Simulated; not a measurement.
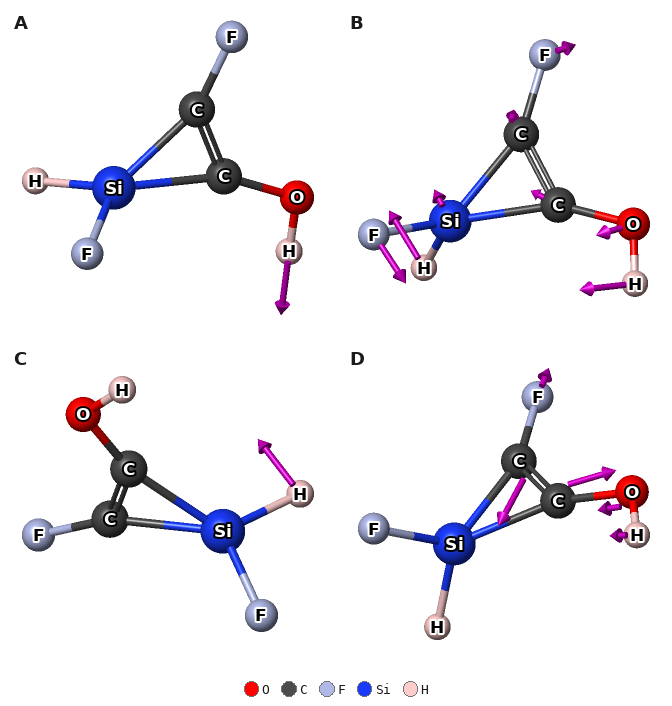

4 normal modes of one molecule or complex, as arrows. Harmonic vibrations computed with RKS PBE0-D4/def2-TZVP at a stationary point of the same level.

**Match the panels to the wavenumbers 158 cm⁻¹, 859 cm⁻¹, 1332 cm⁻¹, 3857 cm⁻¹.**

A: 3857 cm⁻¹, O–H stretching
B: 158 cm⁻¹
C: 859 cm⁻¹, C–Si–H bending
D: 1332 cm⁻¹

The PBE0-D4/def2-TZVP vibrational analysis behind this (8 atoms in its input) took 1.8 min of wall time on 4 threads of Arm Neoverse V1. The host was shared, and the program was a development build.
